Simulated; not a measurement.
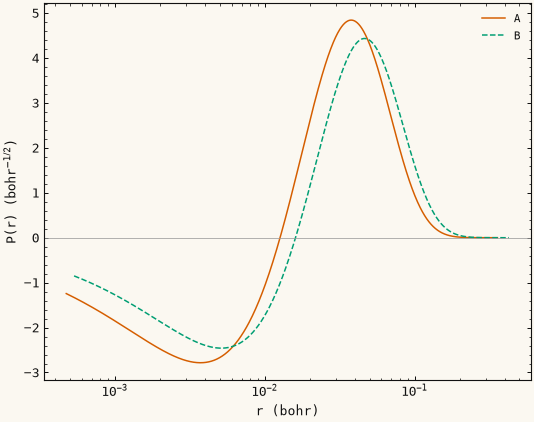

Two nuclei with the same 10 electrons, [Ne], were computed: Pu⁸⁴⁺; Sg⁹⁶⁺. Method: scalar-relativistic Kohn-Sham, PBE, spin-polarised, spherical densities, point nucleus; computed with the in-house radial solver.

The plot shows P(r) = r R(r) of the 2s up orbital in both runs (large components where relativistic).

**Assign A and B.**

A is Sg⁹⁶⁺ (⟨r⟩ = 0.0449 bohr, eigenvalue −43.54 keV); B is Pu⁸⁴⁺ (⟨r⟩ = 0.0547 bohr, eigenvalue −31.45 keV). The larger nuclear charge pulls the orbital in.

Cost: of two timed runs behind this, the shorter took 0.14 s of wall time and the longer 5.3 s, on one thread of Arm Neoverse N1. The hosts were shared with other jobs.
